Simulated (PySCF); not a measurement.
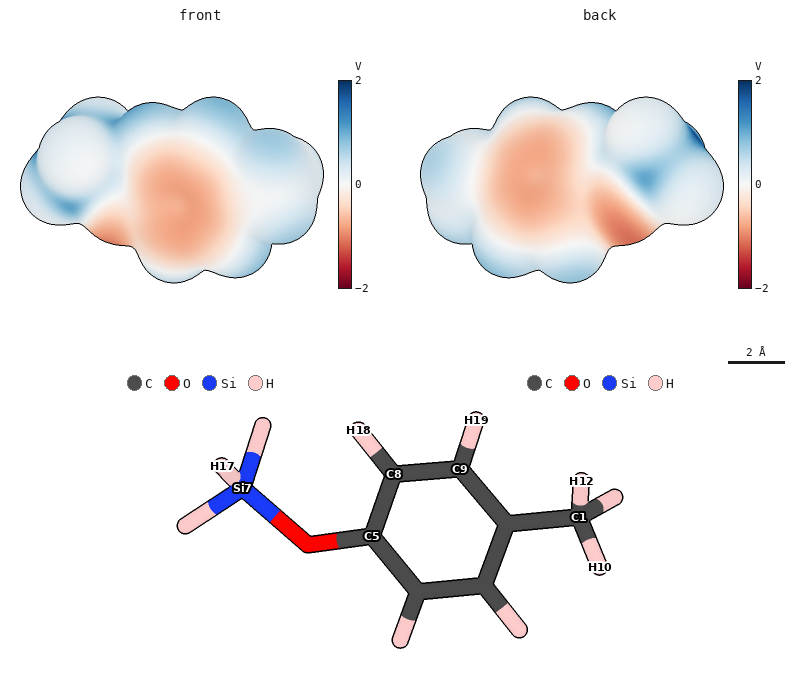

*C₇H₁₀OSi (SMILES Cc1ccc(O[SiH3])cc1). The molecular electrostatic potential painted on the density surface at 0.002 e/bohr³, seen from the front and from behind; the colour scale runs from red (negative) to blue (positive). The bare structure is drawn below in the same view.*

Geometry: PBE0-D3(BJ)/def2-SVP.

All numbers below come from PBE0/pcSseg-1, SCF density, gas phase, non-relativistic (PySCF).

```xyz
19

C    -3.2816    0.6771   -0.0096
C    -1.8070    0.4324   -0.1522
C    -1.2855   -0.8676   -0.1664
C     0.0804   -1.1035   -0.2668
C     0.9716   -0.0310   -0.3580
O     2.2927   -0.3112   -0.4578
Si    3.5808    0.7534   -0.5866
C     0.4713    1.2740   -0.3493
C    -0.9008    1.4926   -0.2482
H    -3.8701   -0.1529   -0.4274
H    -3.5688    0.7794    1.0506
H    -3.5887    1.6016   -0.5202
H    -1.9680   -1.7198   -0.0996
H     0.4824   -2.1184   -0.2810
H     4.7885   -0.1077   -0.6683
H     3.6519    1.6471    0.6083
H     3.4522    1.5950   -1.8142
H     1.1516    2.1271   -0.4261
H    -1.2736    2.5210   -0.2467
```

Which sites attract a positive test charge, and which a negative one?

Answer. A positive charge is drawn to the negative regions and a negative charge to the positive ones. The most negative region (about −1.1 V, or −25 kcal/mol for a unit charge) lies over O6, the most positive (about +1.6 V, or +37 kcal/mol for a unit charge) over Si7. O6 is a likely acceptor of a hydrogen bond.

What dipole moment does the calculation give?

Answer. Its dipole moment is 0.86 D.

Run time: the PBE0/pcSseg-1 NMR shielding run behind this (19 atoms in its input) needed 84 s (wall time) on one thread of Arm Neoverse N1, with a peak memory of 0.97 GiB. The host was shared with other jobs, which can slow a run.
